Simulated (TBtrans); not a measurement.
# Transmission: Sn chain with one Pt atom in line

The transmission of a Sn chain with one Pt atom in line, at zero bias (PBE in SIESTA and TBtrans, DZP basis). The grey steps count the channels that the perfect lead has open at each energy, the most that could pass. Spin–orbit coupling is left out. Both spins are treated alike.

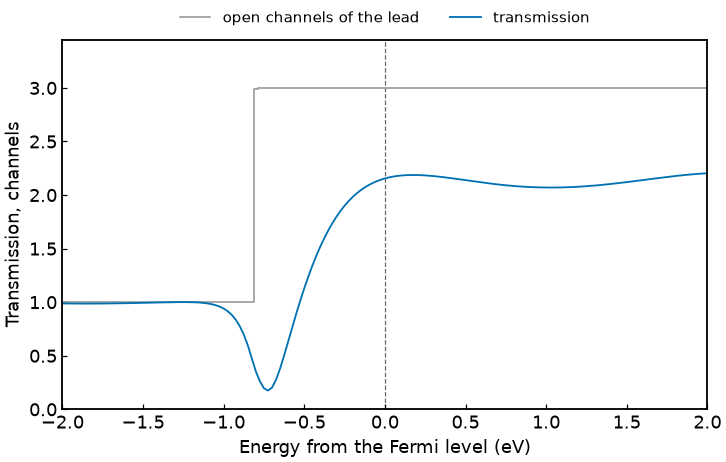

At the Fermi level the lead offers three channels for each spin, of which 2.15 get through. That makes a conductance of 2.15 G₀ (G₀ = 2e²/h). Within this window the smallest share passes near −0.7 eV: 0.17 of three channels. From −2.0 to −1.0 eV over 95 % of what the lead offers passes. The leads are straight, evenly spaced chains, which a free chain of such atoms needn't be.

Values given without a source come from calculations.

The run (TBtrans, transmission, PBE, Sn10Pt, 11 atoms, k-mesh 1×1×2, basis DZP, transverse mesh 1×1) took 1.4 s on 4 MPI ranks of Arm Neoverse V2, shared host. The earlier runs whose files it reads are not counted.
